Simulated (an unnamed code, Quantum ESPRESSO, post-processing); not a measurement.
# Ballistic transmission: B chain with one atom pushed 1.0 Å aside at constant bond length, part 4 of 4

Aim: the zero-bias transmission with pwcond for this junction: B chain with one atom pushed 1.0 Å aside at constant bond length.

Quantum ESPRESSO 7.5; plane-wave DFT, PBE, GBRV ultrasoft pseudopotentials; cross-check by the unnamed code with PAW datasets.

So far. Step 2 (Ground state): The run needed 18 iterations to bring the estimated error under 1e-07 Ry; the largest force on any atom, held or free, is 1.32 eV/Å. Step 3 (Transmission with pwcond.x): At no point does T exceed the number of channels. That doesn't clear the run: at some energies its lead has fewer channels than the second code's.

## Step 5: Cross-check with the unnamed code (continued)

Level of this step: plane-wave DFT, PBE, unnamed-code PAW (unnamed code).

Per spin. Table of open channels by energy, zero at the Fermi level:

| energy (eV) | open channels |
| --- | --- |
| -1.2500 | 0 |
| -1.0000 | 1 |
| -0.7500 | 2 |
| -0.5000 | 2 |
| -0.2500 | 2 |
| 0.0000 | 2 |
| 0.2500 | 2 |
| 0.5000 | 2 |
| 0.7500 | 2 |
| 1.0000 | 2 |
| 1.2500 | 2 |
| 1.5000 | 2 |
| 1.7500 | 2 |
| 2.0000 | 2 |

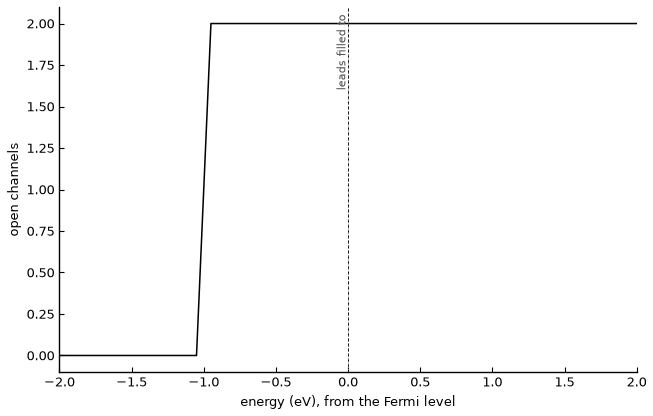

Open channels, plotted against energy.

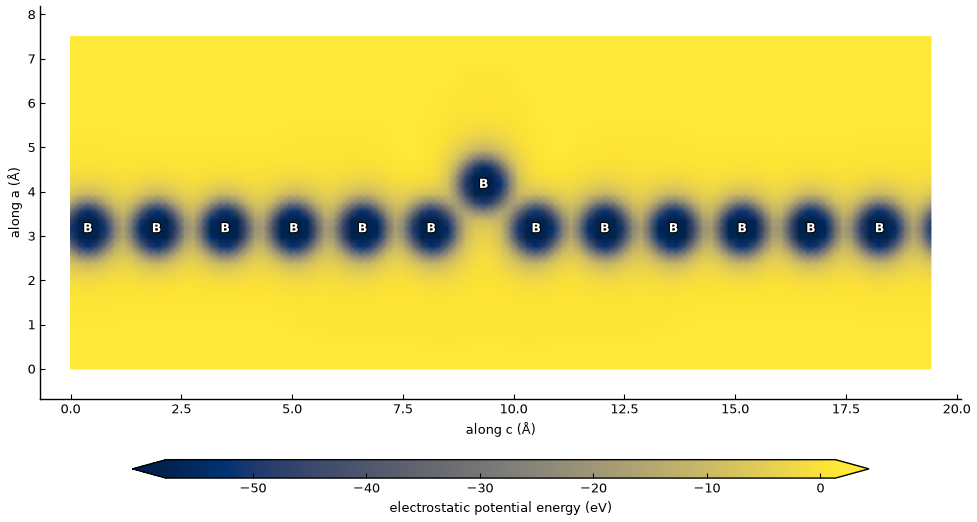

Electrostatic potential energy in the ca plane at fractional y = 0.500, with atoms of B within 0.2 Å of it. With pseudopotentials it is smooth inside the atoms' cores, unlike the true potential.

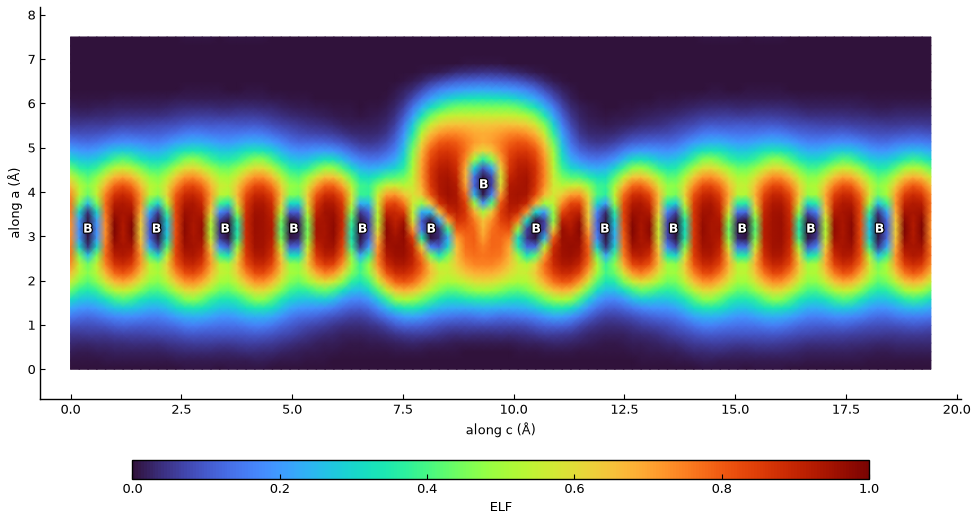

ELF in the ca plane at fractional y = 0.500, with atoms of B within 0.2 Å of it. It is the smooth field of the valence electrons, not physical close to the nuclei.

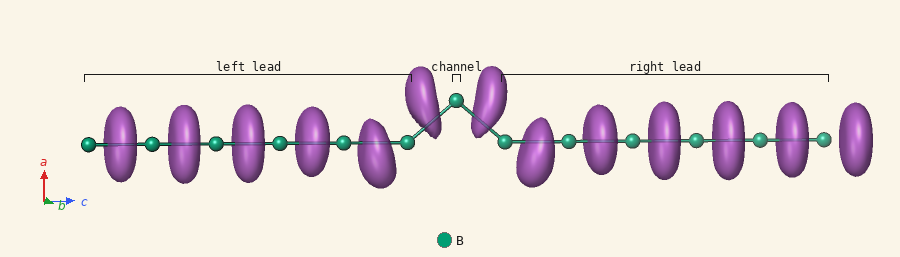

Surface of ELF = 0.85.

The unnamed code finds T = 1.07 against pwcond's 1.08.

## Step 6: All levels side by side

All levels:

| step | T at the Fermi level (per spin) | conductance (G0) | r.m.s. T(E) from the first | CPU time of the step (s) | peak memory (GiB) |
| --- | --- | --- | --- | --- | --- |
| unnamed code | 1.074 | - | 0 | 35.67 | 0.786 |
| pwcond | 1.085 | 1.085 | 0.1709 | - | - |
| pwcond, changed setting | 1.085 | 1.085 | 0.1709 | - | - |

Per spin. The transmission by energy, zero at the Fermi level:

| energy (eV) | unnamed code | pwcond | pwcond, changed setting |
| --- | --- | --- | --- |
| -2.0000 | 0 | 0 | 0 |
| -1.8000 | 0 | 0 | 0 |
| -1.5000 | 0 | 0 | 0 |
| -1.3000 | 0 | 0 | 0 |
| -1.0000 | 7.8e-4 | 0 | 0 |
| -0.8000 | 0.701 | 0.862 | 0.862 |
| -0.5000 | 1.04 | 1.04 | 1.04 |
| -0.3000 | 1.07 | 1.07 | 1.07 |
| -0.1000 | 1.08 | 1.09 | 1.09 |
| 0.0000 | 1.07 | 1.08 | 1.08 |
| 0.2000 | 1.06 | 1.07 | 1.07 |
| 0.5000 | 1.04 | 1.02 | 1.02 |
| 0.7000 | 1.04 | 0 | 0 |
| 1.0000 | 1.04 | 1.03 | 1.03 |
| 1.2000 | 1.04 | 1.04 | 1.04 |
| 1.5000 | 1.05 | 1.06 | 1.06 |
| 1.7000 | 1.05 | 1.06 | 1.06 |
| 2.0000 | 1.04 | 1.04 | 1.04 |

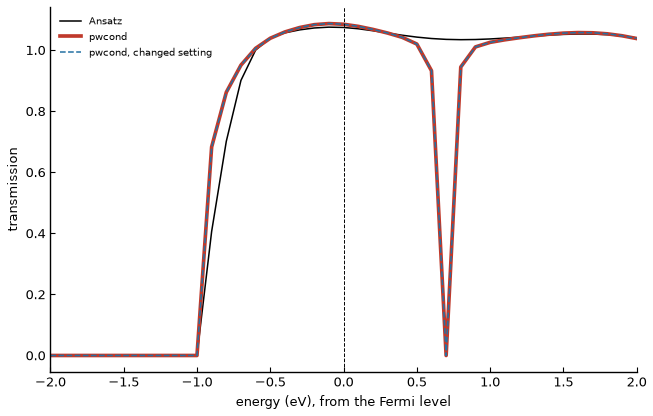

Transmission, plotted against energy.

## Step 7: By hand

G = 1.08 × 77.48 µS = 84.1 µS a cell, a resistance of 11.9 kΩ.

## Step 8: Summary of results

```yaml
conductance_from_t_at_the_fermi_level_a_cell: 1.08 G₀
lead_channels_per_spin: 2.00
the_same_conductance_by_dft: 1.07 G₀
```

What this shows: The junction conducts 1.08 G₀ a cell at the Fermi level (PBE, GBRV ultrasoft). At the Fermi level the junction passes 54 % of what the leads offer. At the Fermi level pwcond and the unnamed code differ by 0.97 %, a close match. The unnamed code finds a step of 58 meV across the lead's period inside the junction cell: the lead is too short to be bulk-like, which bears on both codes. Over -2 to 2 eV, T lies between 0 and 1.1 per spin. pwcond's lead, cut out of the junction cell, has fewer channels than the unnamed code's near 0.7 eV, so its T is in doubt there. The geometry is as built, not relaxed, and the leads are short.

Wall times in the study that this comes from, which may hold more runs than are used here (PBE, B, 13 atoms), on shared hosts:

| program | run | k-mesh | cutoff | hardware | wall time |
| --- | --- | --- | --- | --- | --- |
| unnamed code | SCF and transmission | 1×1×4 | 420 eV | 2 threads of Arm Neoverse V2 | 19 s |

Each time is that of one step. Some steps read the files of earlier runs, which need not all be listed here.

[Logs are printed without paths, hosts, clocks, repeated set-up lines and the standing remarks that a program may print on its own settings, such as how far it seeks lower states.]

[Hosts, paths, dates, database ids (printed as entryN), source tags and the programs' standing remarks are cut or masked in the printed files.]

[Maps of the electrostatic potential energy from the unnamed code leave out the sawtooth potential of an applied field or a dipole correction, so their vacuum need not be flat; planar profiles and work functions include it.]
